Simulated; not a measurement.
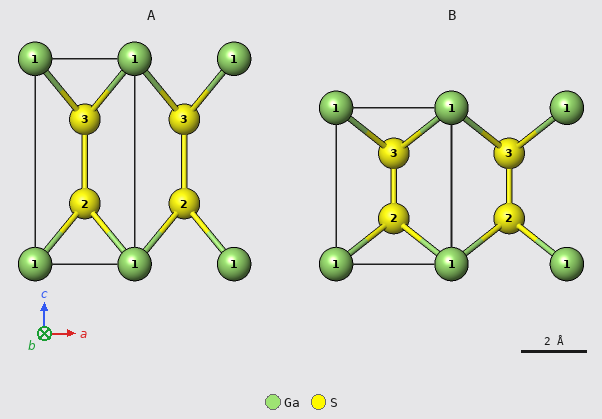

Two geometries of solid GaS2 (a generated structure, set up in P4/mmm) (coarse preliminary run), drawn at one scale. One is the start of a relaxation, the other its converged end. The picture is a ball-and-stick view of the cell of the calculation, repeated 2 × 1 × 1 with one cell outlined, seen along the b axis.

Computed with an electronic-structure code, DFT PBE, scalar-relativistic, plane waves, PAW. Settings: plane-wave cutoff 420 eV; k-point mesh 6 × 6 × 4; occupations gaussian; smearing width 0.1 eV; no spin polarisation; cell and atoms relaxed; force threshold 0.04 eV/Å; at most 70 steps.

**Which geometry has the lower energy?**

Structure B is the relaxed one. The largest moves relative to the cell, 0.016 Å, are those of S2 and S3. S3 goes along +c. Ga stays in place. The drawn cell changes as follows: a = b 3.103 → 3.598 Å (+15.9 %), c 6.403 → 4.875 Å (−23.9 %); the volume changes by +2.4 %. Near-neighbour distances that change, for instance: S2–S3 3.778 → 2.845 Å, S2–S3 (another image) 2.625 → 2.030 Å, Ga1–S2 2.895 → 2.915 Å. The space group stays P4/mmm (No. 123). After 10 accepted moves (13 points after the start) the energy has fallen by 1.358 eV per cell of the calculation. Largest force component: 0.07 eV/Å at the start, 0.0048 eV/Å at the end. Pressure: −4.84 GPa at the start and 0.13 GPa at the end. The line search rejected the trial step at point 8 of the run, counted from 0. The SCF was repeated twice at an unchanged geometry on a basis and grid sized afresh for the cell, which shifted the energy by 12.9 meV per cell of the calculation at most. Cost: 25 s on 1 thread of Intel(R) Xeon(R) Platinum 8488C (Sapphire Rapids), on a shared host, peak memory 0.39 GiB.
